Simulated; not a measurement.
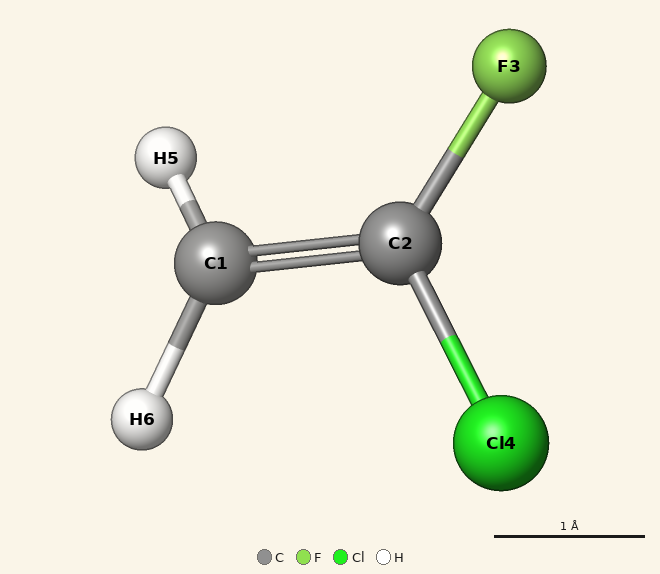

Source: calculation with the program.

Orthographic view with a scale bar. Geometry: atoms displaced at random (about 0.12 Å) from a stationary point of PBE0-D4.

Reconstruct the coordinates (Å) as seen: x to the right, y up, z towards the viewer, origin at the mean of the atomic positions.

```xyz
6
C2H2ClF
C   -0.71   0.02  -0.35
C    0.52   0.15   0.30
F    1.25   1.34   0.46
Cl   1.20  -1.19   0.97
H   -1.05   0.72  -0.84
H   -1.21  -1.03  -0.54
```

Time and hardware: the PBE-D4/def2-TZVPP run behind this (6 atoms in its input) took 2.9 s (wall time) on 2 threads (processor not recorded). The program was a development build.
